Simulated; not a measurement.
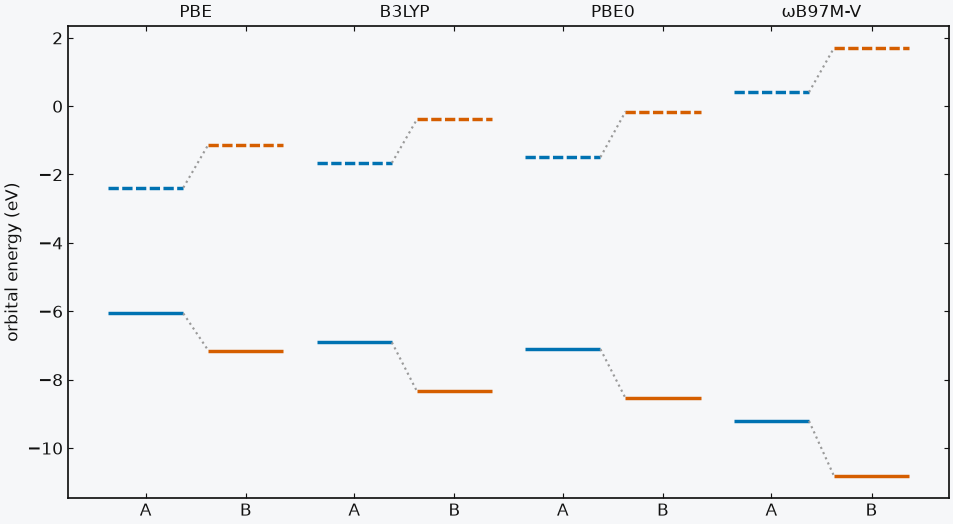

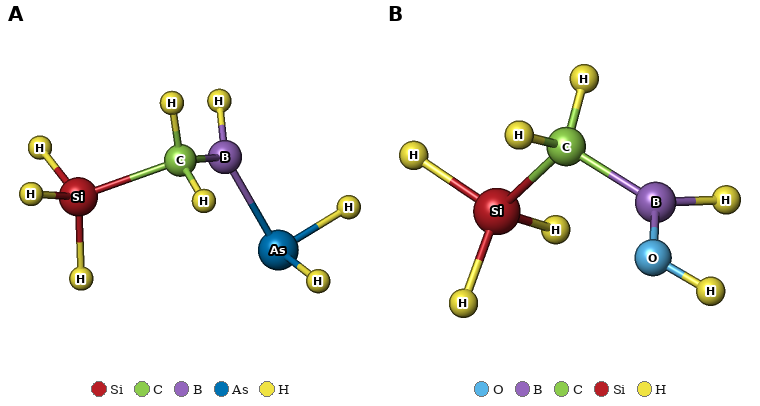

One change: A, CH₈AsBSi (SMILES [SiH3]CB[AsH2]), becomes B, CH₇BOSi (SMILES OBC[SiH3]). AsH₂ on B is replaced by OH. HOMO (solid) and LUMO (dashed) computed in def2-TZVPP at PBE0-D4/def2-TZVP geometries, both minima by their frequencies, gas phase. Empty levels above zero depend strongly on the basis.

**What does the change do to HOMO and LUMO?**

PBE: the HOMO falls by 1.09 eV, the LUMO rises by 1.26 eV, and the separation goes from 3.68 to 6.03 eV. B3LYP: the HOMO falls by 1.43 eV, the LUMO rises by 1.27 eV, and the separation goes from 5.25 to 7.95 eV. PBE0: the HOMO falls by 1.43 eV, the LUMO rises by 1.33 eV, and the separation goes from 5.62 to 8.38 eV. ωB97M-V: the HOMO falls by 1.61 eV, the LUMO rises by 1.30 eV, and the separation goes from 9.62 to 12.53 eV.

**Do the functionals agree on the effect?**

They agree on the direction for both levels; the HOMO shift lies between −1.61 and −1.09 eV and the LUMO shift between 1.26 and 1.33 eV, while the separations themselves differ by up to 6.5 eV between functionals.

Note: one conformer of each flexible molecule.
